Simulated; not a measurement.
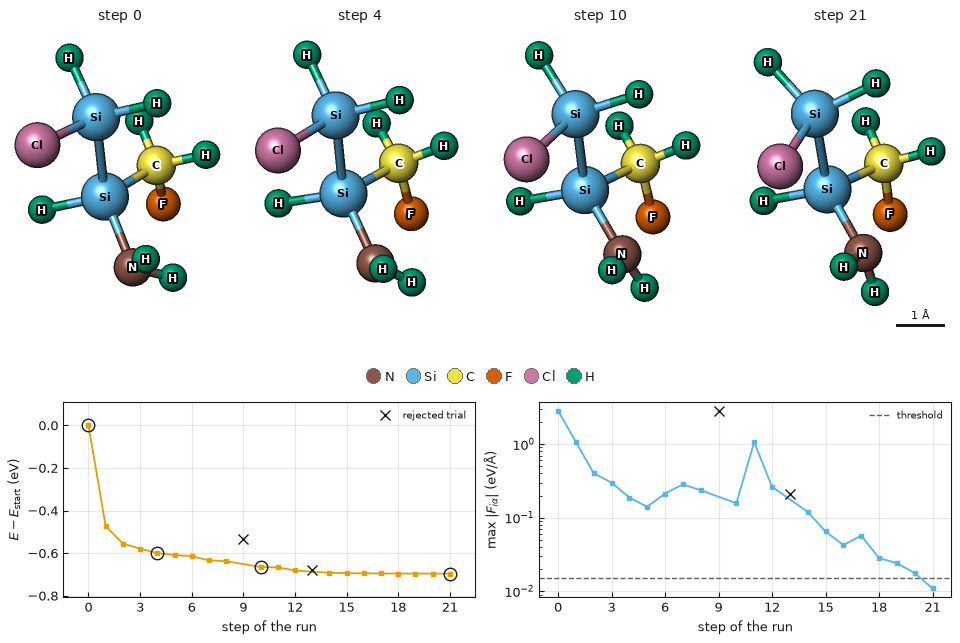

Frames of a relaxation of CH7ClFNSi2, marked on the history of the run. The picture is a ball-and-stick view, seen from a free direction.

The run was meant to prepare an end point of a later path (inversion) calculation, from a guessed geometry; whether the relaxed structure still is that end point isn't judged here.

The calculation used RKS PBE-D4/def2-SVP. (no spin polarisation; force threshold 0.015 eV/Å; at most 40 steps)

**What happens along the run?**

The atom that moves furthest after the best rigid fit is the Cl atom (0.67 Å). Largest moves by element: Cl 0.67 Å, H 0.56 Å, N 0.43 Å, F 0.26 Å, C 0.21 Å, Si 0.17 Å. Near-neighbour distances that change, for instance: C–Si 1.827 → 1.911 Å, C–F 1.323 → 1.403 Å, H–Si 1.447 → 1.515 Å, N–Si 1.703 → 1.745 Å. Among the angles between lasting bonds that change: N–Si–Si 115.7° → 103.3°, N–Si–H 105.5° → 117.6°, Si–N–H 105.1° → 116.9°. After 19 accepted moves (21 points after the start) the energy has fallen by 0.696 eV. The largest force component goes from 2.9 to 0.011 eV/Å. The line search rejected the trial steps at points 9, 13 of the run, counted from 0. From step 0 to 4: the F atom moves most (0.27 Å), energy −0.599 eV. From step 4 to 10: the Cl atom moves most (0.27 Å), energy −0.065 eV. From step 10 to 21: the Cl atom moves most (0.33 Å), energy −0.031 eV.

```json
{"step": "0", "E − E(0), eV": "0.0000", "largest force component, eV/Å": "2.8547", "note": ""}
{"step": "1", "E − E(0), eV": "-0.4730", "largest force component, eV/Å": "1.0748", "note": ""}
{"step": "2", "E − E(0), eV": "-0.5544", "largest force component, eV/Å": "0.4010", "note": ""}
{"step": "3", "E − E(0), eV": "-0.5789", "largest force component, eV/Å": "0.2997", "note": ""}
{"step": "4", "E − E(0), eV": "-0.5993", "largest force component, eV/Å": "0.1879", "note": ""}
{"step": "5", "E − E(0), eV": "-0.6083", "largest force component, eV/Å": "0.1405", "note": ""}
{"step": "6", "E − E(0), eV": "-0.6143", "largest force component, eV/Å": "0.2127", "note": ""}
{"step": "7", "E − E(0), eV": "-0.6334", "largest force component, eV/Å": "0.2841", "note": ""}
{"step": "8", "E − E(0), eV": "-0.6374", "largest force component, eV/Å": "0.2355", "note": ""}
{"step": "9", "E − E(0), eV": "-0.5309", "largest force component, eV/Å": "2.8388", "note": "rejected"}
{"step": "10", "E − E(0), eV": "-0.6648", "largest force component, eV/Å": "0.1574", "note": ""}
{"step": "11", "E − E(0), eV": "-0.6669", "largest force component, eV/Å": "1.0650", "note": ""}
{"step": "12", "E − E(0), eV": "-0.6809", "largest force component, eV/Å": "0.2631", "note": ""}
{"step": "13", "E − E(0), eV": "-0.6807", "largest force component, eV/Å": "0.2113", "note": "rejected"}
{"step": "14", "E − E(0), eV": "-0.6919", "largest force component, eV/Å": "0.1198", "note": ""}
{"step": "15", "E − E(0), eV": "-0.6936", "largest force component, eV/Å": "0.0648", "note": ""}
{"step": "16", "E − E(0), eV": "-0.6946", "largest force component, eV/Å": "0.0423", "note": ""}
{"step": "17", "E − E(0), eV": "-0.6952", "largest force component, eV/Å": "0.0571", "note": ""}
{"step": "18", "E − E(0), eV": "-0.6954", "largest force component, eV/Å": "0.0282", "note": ""}
{"step": "19", "E − E(0), eV": "-0.6956", "largest force component, eV/Å": "0.0241", "note": ""}
{"step": "20", "E − E(0), eV": "-0.6957", "largest force component, eV/Å": "0.0176", "note": ""}
{"step": "21", "E − E(0), eV": "-0.6958", "largest force component, eV/Å": "0.0109", "note": ""}
```

Cost: the PBE-D4/def2-SVP relaxation behind this (13 atoms in its input) took 79 s of wall time on 2 threads of Arm Neoverse V1, with a peak memory of 0.19 GiB. Command: `dft run input.yaml --threads 2 --pin off --max-ram 3072MiB --backend cpu --events-out ev --progress --plain --runs-dir out`. The host was shared, so the time is rough. The program was a development build.
